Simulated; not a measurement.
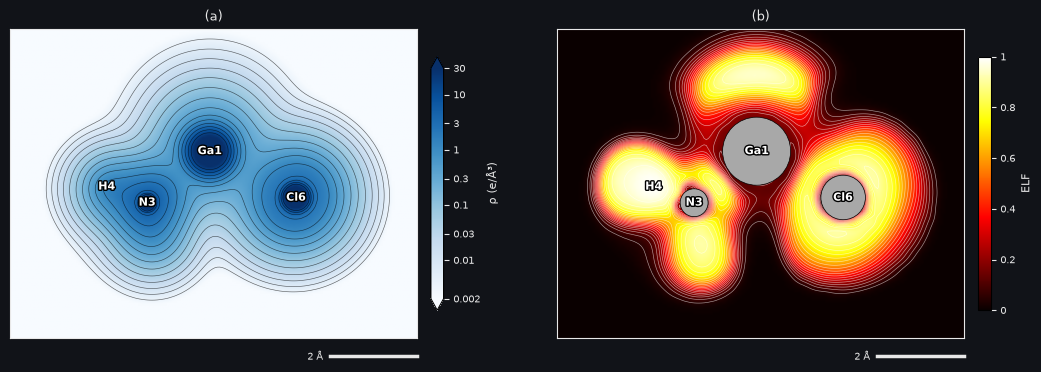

*ClGaH2N···HCl (doublet). (a) electron density; (b) ELF on the plane of atoms N3, Ga1 and Cl6. Grey discs cover the atomic cores in the ELF map.*

Method: UKS B3LYP-D4/def2-SVP.

```xyz
7

Ga    0.0655   -0.8225   -0.2663
Cl    0.2600   -0.3237    2.9021
N     1.5876   -0.1062   -1.0414
H     2.4353   -0.6703   -1.0466
H     1.8104    0.8555   -0.7818
Cl   -1.5170    0.7265    0.0971
H    -0.6495    0.3408    2.2419
```

Q: Interpret the plot.

A: The section cuts through Ga, N, H and Cl sites. Ga–N (1.85 Å): ρ at the midpoint is about 0.85 e/Å³; the ELF peaks at about 0.85 in the valence shell of N, 0.6 Å from its nucleus, and is about 0.35 at the midpoint. Ga–Cl (2.24 Å): ρ is about 0.56 e/Å³ halfway; the ELF peaks at about 0.85 in the valence shell of Cl, 0.8 Å from its nucleus, and is about 0.50 at the midpoint. N–H (1.02 Å): the density is about 2.8 e/Å³ at the midpoint; the ELF climbs to about 1 towards the hydrogen, as it does in any bond to H: a covalent bond by its length. The ELF also peaks beside Cl6, away from the bonds: non-bonding electrons, paired or unpaired.

Time and hardware: the B3LYP-D4/def2-SVP relaxation behind this (7 atoms in its input) took 43 s of wall time on 4 threads of Intel Xeon Platinum 8259CL (Skylake/Cascade Lake), with a peak memory of 0.35 GiB. The host was shared with other jobs. The program was a development build.
